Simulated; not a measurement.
**NbSi2P4 monolayer in a perpendicular field**

What dipole does a perpendicular field induce in the NbSi2P4 monolayer? A positive field points along +c.

Method: plane-wave DFT, PBE-D3(BJ), built-in PAW (set soft_1); PAW set soft_1.

**1. Set-up**

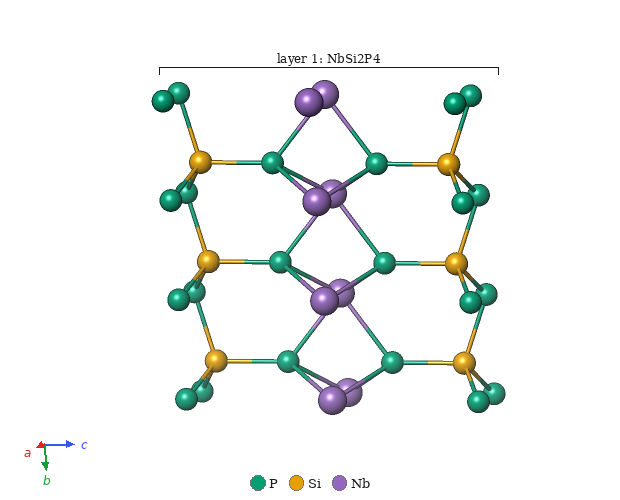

The cell as given, from the side, with the c axis across the page (phosphorus teal, silicon orange, niobium purple). 1×3×1 cells are drawn. Bonds to atoms that aren't drawn are left out. Some periodic images of atoms are drawn too.

The cell holds 7 atoms: 4 P, 2 Si and 1 Nb. Its edges and angles: a = 3.480 Å, b = 3.480 Å, c = 48.171 Å, α = 90.0°, β = 90.0°, γ = 120.0°. Vacuum lies along c.

Structure file:

```cif
data_structure
_symmetry_space_group_name_H-M 'P 1'
_symmetry_Int_Tables_number 1
_cell_length_a 3.4800
_cell_length_b 3.4800
_cell_length_c 48.1708
_cell_angle_alpha 90.000
_cell_angle_beta 90.000
_cell_angle_gamma 120.000
_cell_volume 505.21
loop_
_atom_site_label
_atom_site_type_symbol
_atom_site_fract_x
_atom_site_fract_y
_atom_site_fract_z
_atom_site_occupancy
P1 P 0.00000 0.00000 0.41104 1
Si2 Si 0.33333 0.66667 0.42442 1
P3 P 0.33333 0.66667 0.46822 1
Nb4 Nb 0.00000 0.00000 0.50000 1
P5 P 0.33333 0.66667 0.53178 1
Si6 Si 0.33333 0.66667 0.57558 1
P7 P 0.00000 0.00000 0.58896 1
```

**2. Relaxing the slab**

The starting cell is a guess, so the in-plane lattice and the atoms are relaxed first, with the slab cut off from its images along the normal.

input.yaml reads:

```yaml
crystal:
  lattice:
    - [3.48, 0.0, 0.0]
    - [-1.74, 3.0137684052, 0.0]
    - [0.0, 0.0, 48.1708199571]
  atoms:
    - { symbol: P, position: [0.0, 0.0, 0.4110372217] }
    - { symbol: Si, position: [0.3333333333, 0.6666666667, 0.4244153983] }
    - { symbol: P, position: [0.3333333333, 0.6666666667, 0.4682178497] }
    - { symbol: Nb, position: [0.0, 0.0, 0.5], spin: 1.0 }
    - { symbol: P, position: [0.3333333333, 0.6666666667, 0.5317821503] }
    - { symbol: Si, position: [0.3333333333, 0.6666666667, 0.5755846017] }
    - { symbol: P, position: [0.0, 0.0, 0.5889627783] }
  periodic: [true, true, false]
magnetization:
  spin_polarized: true
kpoints:
  mp_grid: { grid: [12, 12, 1] }
hamiltonian:
  xc: pbe
  dispersion: d3bj
  pseudopotentials: { kind: paw, paw: { folder: soft_1 } }
scf:
  occupations: { method: fermi_dirac, width: 0.05 }
  convergence: { dr2_threshold: 1.0e-09 }
relax:
  f_tol: 0.004
  max_steps: 90
  cell: {}
output:
  write_potential: true
  write_density: true
  volumetric_format: npy
```

Command:

```sh
> dft run input.yaml --threads 2 --pin off --max-ram 3072MiB --backend cpu --events-out ev --progress --plain --runs-dir out
```

Numbers of over 12 decimals in the logs are rounded to 6 here.

What it wrote:

```text
Warning: relax.cell: scf.convergence.dr2_threshold = 1e-9 eV is looser than the 2.02971883163e-10 eV advised for a relaxation that steers and ends on the stress (1e-10 eV for each atom of the cell: 7, times the square of relax.cell.stress_2d_tol = 0.05 N/m over 18.6 Å (the atoms' height at the walk's start and 5 Å past either face), 2.692e-2 GPa, over a crystal's default 0.05). What an SCF threshold leaves in a stress goes as its square root, and in the free energy as the threshold itself, and one threshold admits the most on a small cell: [figures from the program's tests cut] Set scf.convergence.dr2_threshold to 2.02971883163e-10 eV or tighter. [rest of the remark cut]
Engine: dft, aarch64-unknown-linux-gnu
Pseudopotentials: kind: paw
Pseudopotential: P, paw, valence charge 5, recommended cutoff 420 eV (normal), soft_1/P.paw
Pseudopotential: Si, paw, valence charge 4, recommended cutoff 420 eV (normal), soft_1/Si.paw
Pseudopotential: Nb, paw, valence charge 13, recommended cutoff 420 eV (normal), soft_1/Nb.paw
Functional definition: PBE
  parameter kappa = 0.804
  parameter beta = 0.066725
  exchange = pbe_x(kappa = kappa, mu = beta*pi^2/3)
  correlation = pbe_c(beta = beta)
Crystal: 7 atoms, lattice volume = 505.211 Å³
Basis set: ecut = 420 eV, 9839 PW (Γ), exchange–correlation on 48×48×648 points (8 copies of the dense FFT grid, shifted against one another)
Bands: 28, of which v1, the nominal top of the filled ones, is band 21 counted from 1 (20 counted from 0)
Symmetry: 12 space group operations
Space group: P-6m2 (ITA 187), of the structure as read, at distance tolerance 8.0e-5 Å
Magnetic group: BNS 187.209 (UNI 1439), of the structure as read, at distance tolerance 8.0e-5 Å
k-points: 19 of 144 (time reversal used)
Non-local potential: P, projectors of the file, l = 0: 2, l = 1: 2, l = 2: 1
Non-local potential: Si, projectors of the file, l = 0: 2, l = 1: 2, l = 2: 1
Non-local potential: Nb, projectors of the file, l = 0: 3, l = 1: 2, l = 2: 2, l = 3: 1
PAW form: soft (Blöchl's): semilocal exchange-correlation on the pseudo side does not see the compensation charge
PAW one-centre angular grid: P, 110 points (default); XC on 64 Gauss nodes
PAW one-centre angular grid: Si, 110 points (default); XC on 64 Gauss nodes
PAW one-centre angular grid: Nb, 590 points (default); XC on 64 Gauss nodes
Initial density: superposition of atomic densities (neutral atoms: chi_scale 0, normalization atom)
Starting moments: Σ|m| = 1 μB on 1 of 7 sites
Initial wavefunctions: pseudopotential atomic-orbital guess
Functional: x = pbe(κ = 0.804, μ = 0.219515), c = pbe(β = 0.066725)
SCF iter   1: F=—  HF=-8851.345832 eV  |F-HF|=—  |Δ(HF+E_count)|=         —  Δρ=1.71e-2 (↑1.71e-2 ↓1.53e-2)  dr2=7.34e0  dr2_m=3.45e-2  M=0.655 μB ∫|m|=0.751 μB  β_m=0.30  ethr=3.10e-3  ⟨swp⟩=18.9  Hψ=11006  notcnv=0  defer=1
Mixer restart at iter 1: flushing history
preconditioner: auto → LDOS  [metal: Δε(μ)=0.060 eV  Ē_g=8.612 eV  σ=0.050 eV  W_gap=0.29  n_scr=26 (ndim 8)  ℏωp=9.5 eV  f_vac=0.727  D(μ)=2.13/eV (n_scr^D=12)]
spin=Collinear: LDOS preconditioning applied to the charge; magnetization (m = ρ↑ − ρ↓) channel mixes plain (no charge-response kernel on spin).
SCF iter   2: F=—  HF=-8850.144599 eV  |F-HF|=—  |Δ(HF+E_count)|=    1.20e0  Δρ=1.09e-2 (↑1.09e-2 ↓9.70e-3)  dr2=2.34e0  dr2_m=1.81e-2  M=0.621 μB ∫|m|=0.709 μB  β_m=0.50  ethr=3.10e-3  ⟨swp⟩=4.9  Hψ=3028  notcnv=0  defer=66
SCF iter   3: F=—  HF=-8849.743687 eV  |F-HF|=—  |Δ(HF+E_count)|=   4.01e-1  Δρ=2.62e-3 (↑2.62e-3 ↓2.53e-3)  dr2=6.56e-2  dr2_m=4.10e-3  M=0.515 μB ∫|m|=0.589 μB  β_m=0.63  ethr=3.10e-3  ⟨swp⟩=4.3  Hψ=2529  notcnv=0  defer=66
SCF iter   4: F=—  HF=-8849.783524 eV  |F-HF|=—  |Δ(HF+E_count)|=         —  Δρ=1.65e-3 (↑1.65e-3 ↓1.38e-3)  dr2=4.15e-3  dr2_m=9.89e-3  M=0.290 μB ∫|m|=0.344 μB  β_m=0.63  ethr=1.60e-4  ⟨swp⟩=4.3  Hψ=2877  notcnv=0  defer=62
SCF iter   5: F=—  HF=-8849.786455 eV  |F-HF|=—  |Δ(HF+E_count)|=   2.93e-3  Δρ=9.36e-4 (↑9.36e-4 ↓9.15e-4)  dr2=5.72e-4  dr2_m=3.87e-3  M=0.227 μB ∫|m|=0.265 μB  β_m=0.81  ethr=1.01e-5  ⟨swp⟩=3.3  Hψ=2448  notcnv=0  defer=62
SCF iter   6: F=—  HF=-8849.790179 eV  |F-HF|=—  |Δ(HF+E_count)|=   3.72e-3  Δρ=4.73e-4 (↑4.69e-4 ↓4.73e-4)  dr2=3.15e-3  dr2_m=8.79e-4  M=0.136 μB ∫|m|=0.154 μB  β_m=0.72  ethr=1.40e-6  ⟨swp⟩=4.4  Hψ=3096  notcnv=0  defer=62
SCF iter   7: F=—  HF=-8849.790498 eV  |F-HF|=—  |Δ(HF+E_count)|=   3.19e-4  Δρ=2.16e-4 (↑1.81e-4 ↓2.16e-4)  dr2=2.23e-5  dr2_m=1.74e-4  M=0.076 μB ∫|m|=0.083 μB  β_m=0.86  ethr=1.40e-6  ⟨swp⟩=4.2  Hψ=2720  notcnv=0  defer=62
SCF iter   8: F=—  HF=-8849.791007 eV  |F-HF|=—  |Δ(HF+E_count)|=   5.08e-4  Δρ=3.75e-5 (↑3.75e-5 ↓3.14e-5)  dr2=7.14e-6  dr2_m=3.98e-6  M=0.012 μB ∫|m|=0.013 μB  β_m=0.88  ethr=5.45e-8  ⟨swp⟩=5.6  Hψ=3783  notcnv=0  defer=62
SCF iter   9: F=—  HF=-8849.790935 eV  |F-HF|=—  |Δ(HF+E_count)|=   7.16e-5  Δρ=1.16e-5 (↑1.16e-5 ↓1.15e-5)  dr2=9.47e-7  dr2_m=4.41e-7  M=0.003 μB ∫|m|=0.003 μB  β_m=0.94  ethr=1.74e-8  ⟨swp⟩=3.0  Hψ=2225  notcnv=0  defer=62
SCF iter  10: F=—  HF=-8849.790937 eV  |F-HF|=—  |Δ(HF+E_count)|=   2.12e-6  Δρ=3.93e-6 (↑3.93e-6 ↓3.75e-6)  dr2=1.05e-7  dr2_m=5.39e-8  M=0.001 μB ∫|m|=0.001 μB  β_m=0.92  ethr=2.31e-9  ⟨swp⟩=3.4  Hψ=2672  notcnv=0  defer=62
SCF iter  11: F=—  HF=-8849.790937 eV  |F-HF|=—  |Δ(HF+E_count)|=   2.23e-7  Δρ=1.14e-6 (↑8.73e-7 ↓1.14e-6)  dr2=4.25e-9  dr2_m=4.15e-9  M=0.000 μB ∫|m|=0.000 μB  β_m=0.96  ethr=2.56e-10  ⟨swp⟩=3.3  Hψ=2482  notcnv=0  defer=62
SCF iter  12: F=—  HF=-8849.790937 eV  |F-HF|=—  |Δ(HF+E_count)|=   3.33e-8  Δρ=2.45e-7 (↑2.45e-7 ↓2.39e-7)  dr2=4.12e-10  dr2_m=2.00e-10  M=0.000 μB ∫|m|=0.000 μB  β_m=0.96  ethr=1.04e-11  ⟨swp⟩=3.4  Hψ=2623  notcnv=0  defer=62
SCF iter  13: F=-8849.790937 eV  HF=-8849.790937 eV  |F-HF|=6.57e-10  |Δ(HF+E_count)|=   1.69e-9  Δρ=5.44e-8 (↑5.44e-8 ↓5.00e-8)  dr2=4.17e-11  dr2_m=4.70e-12  M=0.000 μB ∫|m|=0.000 μB  ethr=1.00e-12  ⟨swp⟩=9.2  Hψ=8816  notcnv=0
WARN: the starting moments were not kept: the SCF closed with an absolute magnetisation of 5.6e-6 μB, where they sum to 1 μB in size (1 site). That is at most 0.1 of that sum. Measured as dr2_m measures the in/out step, that magnetisation stands 2.6e-12 eV from none, at or under the dr2_threshold of 1.0e-9 eV: it is no larger than a step whose dr2_m would equal this threshold. The system may hold no moment; this SCF  [...]
SCF 1 converged in 13 iterations: F = -8849.790937 eV  dr2 = 4.17e-11
[...]
relax step   5: F+E_penalty+E_count = -8851.49916386 eV  Δ(F+E_penalty+E_count) = -1.334e-3 eV  max|allowed force component| = 3.841e-2 eV/Å  Δτ_max = 0.0074 Å  P = +0.010 N/m  Ω = 505.438 Å³  energy of the carried Pulay correction = -2.912e-6 eV  fix = [c, alpha, beta]  reactions: c +0.000 N/m  (9 SCF iters, accepted)
[...]
relax step   6: F+E_penalty+E_count = -8851.49924661 eV  Δ(F+E_penalty+E_count) = -8.275e-5 eV  max|allowed force component| = 6.315e-4 eV/Å  Δτ_max = 0.0023 Å  P = -0.008 N/m  Ω = 505.809 Å³  energy of the carried Pulay correction = -7.692e-6 eV  fix = [c, alpha, beta]  reactions: c -0.000 N/m  (8 SCF iters, accepted)
Initial wavefunctions: pseudopotential atomic-orbital guess (no wavefunctions were taken with the density)
iter 1 solved again at ethr=2.43e-7 eV; its pass at ethr=3.10e-3 eV (dr2=9.97e-5 eV) is discarded
SCF iter   1: F=—  HF=-8851.499104 eV  |F-HF|=—  |Δ(HF+E_count)|=         —  Δρ=1.40e-6 (↑1.39e-6 ↓1.40e-6)  dr2=4.67e-9  dr2_m=2.94e-11  M=-0.000 μB ∫|m|=0.000 μB  β_m=0.65  ethr=2.43e-7  ⟨swp⟩=7.4  Hψ=16480  notcnv=0
eigensolver tolerance schedule: the retry pair's looser diagonalisation over-reported the residual by 21364.40 of it (diagonalisation noise at an unbounded share of the residual, at the tolerance the schedule requests for it); recorded, not acted on — ethr = c·dr2/N_el stays at c = 1.0e-1
preconditioner: auto → LDOS  [metal: Δε(μ)=0.049 eV  Ē_g=7.990 eV  σ=0.050 eV  W_gap=0.24  n_scr=26 (ndim 8)  ℏωp=9.5 eV  f_vac=0.717  D(μ)=2.89/eV (n_scr^D=14)]
spin=Collinear: LDOS preconditioning applied to the charge; magnetization (m = ρ↑ − ρ↓) channel mixes plain (no charge-response kernel on spin).
SCF iter   2: F=—  HF=-8851.499246 eV  |F-HF|=—  |Δ(HF+E_count)|=   1.42e-4  Δρ=5.71e-7 (↑5.71e-7 ↓5.69e-7)  dr2=6.50e-9  dr2_m=1.83e-11  M=-0.000 μB ∫|m|=0.000 μB  β_m=0.30  ethr=1.14e-11  ⟨swp⟩=6.7  Hψ=4644  notcnv=0
SCF iter   3: F=—  HF=-8851.499242 eV  |F-HF|=—  |Δ(HF+E_count)|=   3.78e-6  Δρ=6.52e-7 (↑6.52e-7 ↓6.51e-7)  dr2=1.34e-9  dr2_m=1.91e-11  M=-0.000 μB ∫|m|=0.000 μB  β_m=0.65  ethr=1.14e-11  ⟨swp⟩=2.2  Hψ=1354  notcnv=0
SCF iter   4: F=-8851.499254 eV  HF=-8851.499251 eV  |F-HF|=2.92e-6  |Δ(HF+E_count)|=   8.56e-6  Δρ=2.48e-7 (↑2.42e-7 ↓2.48e-7)  dr2=2.92e-10  dr2_m=5.22e-12  M=-0.000 μB ∫|m|=0.000 μB  ethr=2.44e-12  ⟨swp⟩=15.7  Hψ=10461  notcnv=0
the starting moments were not kept: the SCF closed with an absolute magnetisation of 2.1e-5 μB, where they sum to 1 μB in size (1 site). That is at most 0.1 of that sum. Measured as dr2_m measures the in/out step, that magnetisation stands 6.0e-11 eV from none, at or under the dr2_threshold of 1.0e-9 eV: it is no larger than a step whose dr2_m would equal this threshold.
SCF 7 converged in 4 iterations: F = -8851.499254 eV  dr2 = 2.92e-10
relax step   7: F+E_penalty+E_count = -8851.49925392 eV  Δ(F+E_penalty+E_count) = -7.311e-6 eV  max|allowed force component| = 6.348e-4 eV/Å  Δτ_max = 0.0000 Å  P = -0.008 N/m  Ω = 505.809 Å³  fix = [c, alpha, beta]  reactions: c -0.000 N/m  stress off target by 7.72e-3 N/m on what of the cell is left free  SCF on the basis re-selected at this cell (its energy is not comparable with the rows above)  (4 SCF iters)
basis re-selected at this cell: Δ(F+E_penalty+E_count) = -7.311e-6 eV, ΔP = -0.000 N/m vs the last step (what re-selecting the basis moved, of the pressure what is left beyond the Pulay correction that the steps carried, after the strain that the cell walked since its last selection, with what the two solves' SCF thresholds leave and, on support functions, any second-order correction that the steps lacked; it is no m [...]
WARN: The input density's exchange-correlation potential varies sharply where the density is thin. Do not read a vacuum level from v_tot or v_xc, or from such a field of the output density. On a cell that repeats whose density bears no net charge and no dipole along the vacuum's axis use v_es (v_loc + v_h of the components); under efield.dipole_correction with no amplitude use v_es + v_field, which holds any external [...]
SCF converged after 4 iterations
Magnetization: -0.0000 μB (20.5000 up, 20.5000 down)
Absolute magnetization: 0.0000 μB (∫|ρ↑−ρ↓|, with the PAW one-centre terms)
Spin contamination: 0.0000 ħ² per cell (⟨S²⟩ above its minimum at these occupations)
Per-site moments (μB) at R_I (Å): [(-1.5268522233818776e-7, 0.928924), (-2.867396036861169e-7, 0.922272), (7.313254064783092e-8, 0.922272), (-9.784258327946668e-6, 1.032544), (7.313254068811069e-8, 0.922272), (-2.8673960368896075e-7, 0.922272), (-1.526852223142176e-7, 0.928924)]
Free energy (F): -8851.499254 eV
Harris-Foulkes:  -8851.499251 eV  (|F-HF|=2.92e-6)
Internal energy: -8851.475965 eV  (E = F + TS)
E sigma→0 (E₀):  -8851.487610 eV
Entropy (-TS):   -0.023289 eV (-3.327 meV/atom)
Fermi energy:    -5.481532 eV
--- Per-component energies (eV) ---
  E_band       = -681.821861
  E_kinetic    = 733.474671
  E_local      = -125949.901107  (includes V_loc(G=0)·N_el)
  E_nonlocal   = 268.966177
  E_hartree    = 62479.585856
  E_xc         = -571.835849
  E_vxc        = -542.289052  (∫ρ·V_xc dr)
  E_paw        = -6337.907581  (= ΣΔE_a)
  E_vpaw       = -151.247751  (= ΣTr[D̂ρ^β])
  E_aug_tail   = 0.000116  (compensation charges beyond the density's cutoff)
  E_ewald      = 60528.642126
  E_disp       = -2.500375  (pairwise vdW)
  E_smearing   = -0.023289  (= −TS)
  E_closure    = 0.000000  (closes the sum)
  Σ components = -8851.499254   (vs F -8851.499254, Δ=0.00e0)
--- Forces (eV/Å), atoms counted from 1 ---
  atom   1  P     -0.00000000    -0.00000000    -0.00003314
  atom   2  Si    -0.00000000     0.00000000    -0.00063478
  atom   3  P      0.00000000    -0.00000000     0.00057225
  atom   4  Nb    -0.00000000    -0.00000000    -0.00000000
  atom   5  P      0.00000000    -0.00000000    -0.00057225
  atom   6  Si    -0.00000000     0.00000000     0.00063478
  atom   7  P      0.00000000    -0.00000000     0.00003314
  max |Σ_I F_I| component: 1.12e-15 eV/Å
--- 2D stress c σ (N/m, compression-positive) ---
       -0.007717      -0.000000       0.000000
        0.000000      -0.007717       0.000000
        0.000000       0.000000       0.000000
  P = ½ c Tr σ = -0.0077 N/m
--- Band table (eV; the first three rows and the last of 38) ---
  k-point 0 ↑: bands = [... 17 lower, -6.3103, -5.8620, -5.8620, -5.1865, -2.5544, -2.5544, -2.3880, -2.3880, ... 3 higher]
  k-point 1 ↑: bands = [... 17 lower, -6.4864, -6.0006, -5.9315, -5.1716, -2.7401, -2.6524, -2.3382, -2.2861, ... 3 higher]
  k-point 2 ↑: bands = [... 17 lower, -6.7337, -6.3295, -6.1947, -5.3083, -3.1207, -3.0406, -2.2935, -2.0591, ... 3 higher]
  k-point 18 ↓: bands = [... 17 lower, -7.9578, -6.7822, -6.0469, -4.7336, -3.5364, -3.4888, -3.4388, -2.5094, ... 3 higher]
  the weakly bound empty levels are not read free of the cell's end (no_gap_told)
--- Relaxed structure (6 steps of the walk, 6 accepted, 1 SCFs on fresh bases) ---
  F+E_penalty+E_count = -8851.49925392 eV   max|allowed force component| = 6.348e-4 eV/Å   (the final SCF, on the basis selected at the relaxed cell)
  cell:  # Å, volume = 505.8089 Å³
    - [3.482057, 0, 0.0]
    - [-1.741029, 3.015550, 0.0]
    - [0.0, 0.0, 48.1708199571]
  atoms:
    - { symbol: P, position: [1.0573552618555006e-17, -5.135725556199063e-17, 0.401561] }
    - { symbol: Si, position: [0.333333, 0.666667, 0.422626] }
    - { symbol: P, position: [0.333333, 0.666667, 0.469040] }
    - { symbol: Nb, position: [1.0573552618554993e-17, -5.135725556199063e-17, 0.5] }
    - { symbol: P, position: [0.333333, 0.666667, 0.530960] }
    - { symbol: Si, position: [0.333333, 0.666667, 0.577374] }
    - { symbol: P, position: [1.0573552618555006e-17, -5.135725556199063e-17, 0.598439] }
```

Elapsed: 4.6 min, on 2 threads of Arm Neoverse V1, shared host; peak memory 0.93 GiB.

The steps of the relaxation:

```
step  energy less that of the first step (eV)  largest force component (eV/Å)  volume (Å³)
   1                                   0.0000                          3.5146       505.21
   2                                  -1.3762                          1.5878       507.92
   3                                  -1.6752                          0.4986       506.05
   4                                  -1.7069                          0.1508       505.73
   5                                  -1.7082                          0.0384       505.44
   6                                  -1.7083                          0.0006       505.81
  7*                                  -1.7083                          0.0006       505.81
```

Relaxation steps marked * repeat the geometry before them on a plane-wave basis chosen anew for their cell, so energy and pressure can jump there.

The run keeps the 12 symmetry operations that it works with, so distortions that break them were not tested.

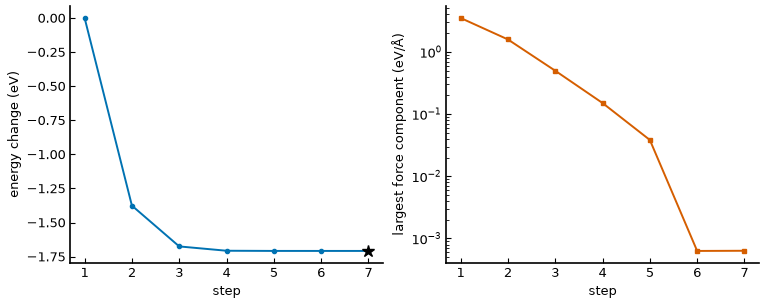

Energy and largest force along the relaxation. Stars mark steps on a basis chosen anew.

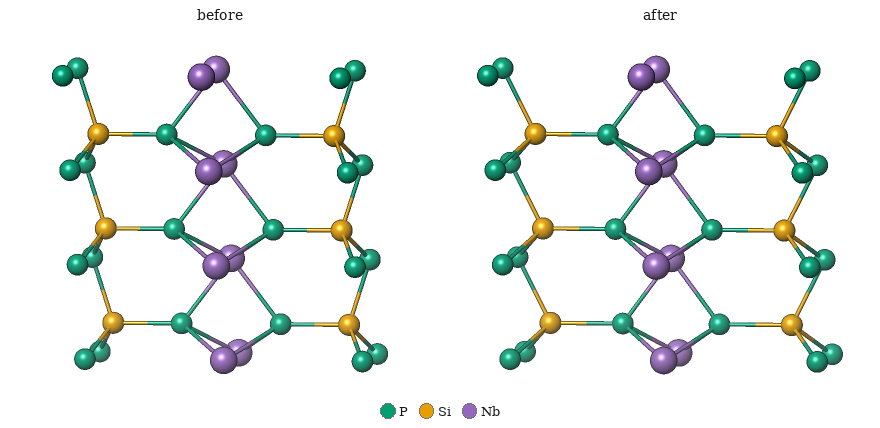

Before and after, at one scale. Bonds to atoms that aren't drawn are left out.

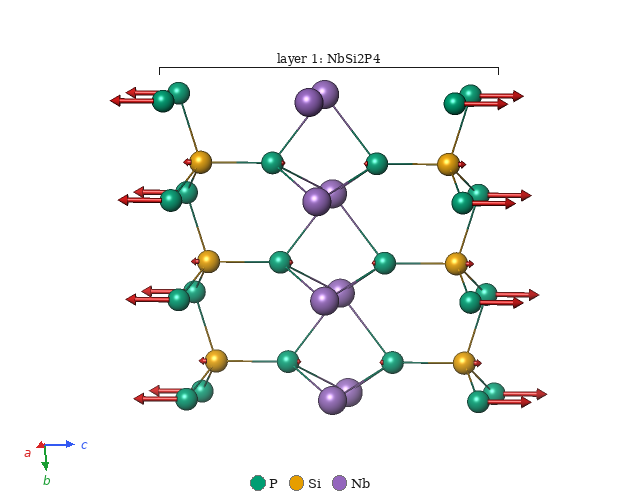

Displacements in the relaxation, exaggerated, measured against the changing cell; the longest in the cell stands for 0.46 Å. Bonds to atoms that aren't drawn are left out. 1×3×1 cells are drawn. Some periodic images of atoms are drawn too.

```
cell as run  before  after  change
      a (Å)   3.480  3.482  +0.1 %
      b (Å)   3.480  3.482  +0.1 %
```

The atoms that moved most (Å, along periodic axes as changes of fractional coordinates times the final cell, across vacuum about the mean position):

```
atom     dx     dy      dz  length
  P1  0.000  0.000  -0.456   0.456
  P7  0.000  0.000   0.456   0.456
 Si2  0.000  0.000  -0.086   0.086
 Si6  0.000  0.000   0.086   0.086
  P3  0.000  0.000   0.040   0.040
  P5  0.000  0.000  -0.040   0.040
```

Numbers from this step:

- energy at zero smearing: -8851.4876 eV

The lattice constant a goes from 3.480 to 3.482 Å.

[end of part 1 of 2]

[Logs are printed without paths, hosts, clocks, repeated set-up lines and the standing remarks that a program may print on its own settings, such as how far it seeks lower states.]

[Hosts, paths, dates, database ids (printed as entryN), source tags and the programs' standing remarks are cut or masked in the printed files.]

[Maps of the electrostatic potential energy from the program leave out the sawtooth potential of an applied field or a dipole correction, so their vacuum need not be flat; planar profiles and work functions include it.]
